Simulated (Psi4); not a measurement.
**wB97X-V/aug-cc-pVDZ run of CH4O2 (methanediol)**

What is the vertical ionisation energy of CH4O2 (methanediol) at wB97X-V/aug-cc-pVDZ? 

Program for the calculation: Psi4 1.11.

2 further runs of the same task are left out: 2 set aside as unsound or not needed. Runs told in other sessions of the task aren't counted.

## 1. The system as given

The species is CH4O2 (7 atoms), meant as a singlet with charge 0. SMILES: `OCO`. The shape is that of a PBE0-D4/def2-TZVP optimisation. This is one conformer, not always the lowest.

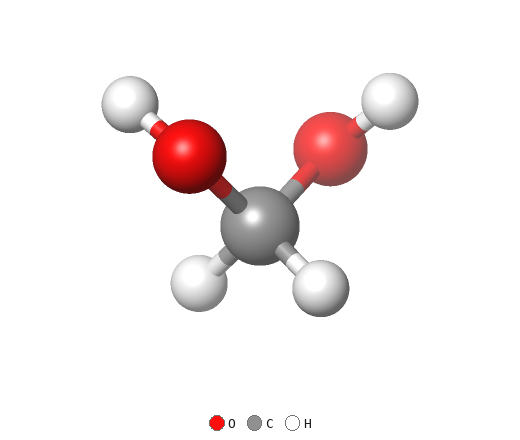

Viewed from a chosen angle; oxygen red, carbon grey, hydrogen white.

## 2. A single-point energy at wB97X-V/aug-cc-pVDZ

calc.py reads:

```python
import psi4

psi4.set_memory('2200 MB')
psi4.set_num_threads(1)
psi4.set_output_file('ch4o2.out', False)

mol = psi4.geometry("""
0 1
O
C 1 1.396428
O 2 1.396434 1 112.93141
H 1 0.962165 2 107.91772 3 61.70393
H 2 1.094946 1 111.99529 4 -56.90604
H 2 1.094941 5 109.52101 3 -120.56382
H 3 0.962168 2 107.91717 6 -56.90652
symmetry c1
no_reorient
no_com
""")

psi4.set_options({
    'basis': 'aug-cc-pVDZ',
    'reference': 'rks',
    'puream': True,
    'e_convergence': 1e-09,
    'd_convergence': 1e-08,
    'scf_type': 'pk',
    'dft_radial_points': 99,
    'dft_spherical_points': 590,
})

E = psi4.energy("WB97X-V")
print(f'WB97X-V energy: {E:.10f} Eh')
```

Command:

```console
$ python calc.py
```

ch4o2.out:

```text
[...]
  Running in c1 symmetry.
[...]
  Nuclear repulsion =   81.844887332254444
[...]
  Multiplicity = 1
[...]
  Nalpha       = 13
  Nbeta        = 13
[...]
    Number of basis functions: 105
[...]
   @RKS iter   1:  -190.74855225641346   -4.49182e-01   6.17595e-03 ADIIS/DIIS
[...]
   @RKS iter  11:  -190.92106963843901   -9.66338e-13   8.50799e-09 DIIS
[...]
    Orbital Energies [Eh]
    ---------------------
    Doubly Occupied:
       1A    -19.248313     2A    -19.248311     3A    -10.381134
       4A     -1.209409     5A     -1.139546     6A     -0.808293
       7A     -0.683437     8A     -0.595497     9A     -0.580384
      10A     -0.537910    11A     -0.441221    12A     -0.430898
      13A     -0.400119
[...]
  @RKS Final Energy:  -190.92106963843901
   => Energetics <=
    Nuclear Repulsion Energy =             81.8448873322544443
    One-Electron Energy =                -422.8865047092680243
    Two-Electron Energy =                 166.8798802631873173
    DFT Exchange-Correlation Energy =     -16.8646242272295837
    Empirical Dispersion Energy =           0.0000000000000000
    VV10 Nonlocal Energy =                  0.1052917026168449
    Total Energy =                       -190.9210696384390076
[...]
 Multipole Moments:
 ------------------------------------------------------------------------------------
     Multipole            Electronic (a.u.)      Nuclear  (a.u.)        Total (a.u.)
 ------------------------------------------------------------------------------------
 L = 1.  Multiply by 2.5417464519 to convert [e a0] to [Debye]
 Dipole X            :          0.0000004           -0.0000008           -0.0000004
 Dipole Y            :         -0.6880309            0.6525295           -0.0355014
 Dipole Z            :         -0.4560009            0.4324546           -0.0235463
 Magnitude           :                                                    0.0426002
[...]
```

Standard output:

```text
WB97X-V energy: -190.9210696384 Eh
```

Wall time 1.8 min (1 thread of AMD EPYC 7B13 (Zen 3), shared host); peak memory 1.2 GiB.

## 3. The doublet cation, same level

input.in reads:

```
memory 2200 MB

molecule mol {
  1 2
  O     -1.95938143     1.05202943     0.59830619
  C     -0.16497309    -0.75044804    -0.10510657
  O      2.24968116     0.26841670    -0.41337759
  H     -2.06308960     2.28694656    -0.73217439
  H     -0.62062385    -1.62960532    -1.92192706
  H     -0.21726181    -2.18185889     1.38809832
  H      2.77568642     0.95453846     1.18616219
  units bohr
  symmetry c1
  no_reorient
  no_com
}

set {
  reference uks
  puream true
  e_convergence 1e-09
  d_convergence 1e-08
  scf_type pk
  dft_radial_points 99
  dft_spherical_points 590
  maxiter 100
}

result, w = energy('wb97x-v/aug-cc-pVDZ', return_wfn=True)
```

Command:

```console
$ psi4 -n 1 input.in input.out
```

input.out:

```text
[...]
  Running in c1 symmetry.
[...]
  Nuclear repulsion =   81.844903153130929
[...]
  Multiplicity = 2
[...]
  Nalpha       = 13
  Nbeta        = 12
[...]
    Number of basis functions: 105
[...]
   @UKS iter   1:  -190.39950338459067   -1.00132e-01   4.49029e-03 ADIIS/DIIS
[...]
   @UKS iter  16:  -190.51012803855093   -1.00897e-11   6.45560e-09 DIIS
[...]
   @S^2 Observed:                7.584194166E-01
[...]
    Orbital Energies [Eh]
    ---------------------
    Alpha Occupied:
       1A    -19.603971     2A    -19.603968     3A    -10.674200
       4A     -1.543459     5A     -1.476674     6A     -1.112865
       7A     -0.996818     8A     -0.910762     9A     -0.890170
      10A     -0.857187    11A     -0.766916    12A     -0.766902
      13A     -0.732984
    Alpha Virtual:
      14A     -0.137160    15A     -0.112791    16A     -0.093019
      17A     -0.076575    18A     -0.046029    19A     -0.043612
      20A     -0.014943    21A     -0.003382    22A      0.004089
      23A      0.012159    24A      0.017023    25A      0.028077
[...]
  @UKS Final Energy:  -190.51012803855093
   => Energetics <=
    Nuclear Repulsion Energy =             81.8449031531309288
    One-Electron Energy =                -414.7267506264108761
    Two-Electron Energy =                 158.9315145645743428
    DFT Exchange-Correlation Energy =     -16.6621849728137583
    Empirical Dispersion Energy =           0.0000000000000000
    VV10 Nonlocal Energy =                  0.1023898429684282
    Total Energy =                       -190.5101280385509313
  UHF NO Occupations:
  HONO-2 :   11  A 1.9996917
  HONO-1 :   12  A 1.9965814
[...]
 Multipole Moments:
 ------------------------------------------------------------------------------------
     Multipole            Electronic (a.u.)      Nuclear  (a.u.)        Total (a.u.)
 ------------------------------------------------------------------------------------
 L = 1.  Multiply by 2.5417464519 to convert [e a0] to [Debye]
 Dipole X            :         -1.1577526            1.2072705            0.0495178
 Dipole Y            :         -5.2657247            5.4909016            0.2251769
 Dipole Z            :         -0.7374160            0.7689484            0.0315324
 Magnitude           :                                                    0.2327036
[...]
```

Run time: 2.8 min. Hardware: 1 thread of AMD EPYC 7B13 (Zen 3), shared host; peak memory 1.2 GiB.

## 4. Summary of results

At wB97X-V/aug-cc-pVDZ:

```
                                          quantity          value
                       singlet CH4O2: total energy  -190.92107 Eh
                      singlet CH4O2: dipole moment         0.11 D
                        singlet CH4O2: HOMO energy      -10.89 eV
                        singlet CH4O2: LUMO energy        0.95 eV
                      singlet CH4O2: HOMO–LUMO gap       11.83 eV
                      doublet cation: total energy  -190.51013 Eh
doublet cation: HOMO energy (highest over α and β)      -18.83 eV
 doublet cation: LUMO energy (lowest over α and β)      -11.52 eV
                              doublet cation: ⟨S²⟩          0.758
vertical ionisation energy (to the doublet cation)      11.182 eV
```

**Reading.** The vertical ionisation energy comes to 11.18 eV (258 kcal/mol). The negative HOMO energy of the first species, 10.89 eV, lies 0.29 eV below that difference.
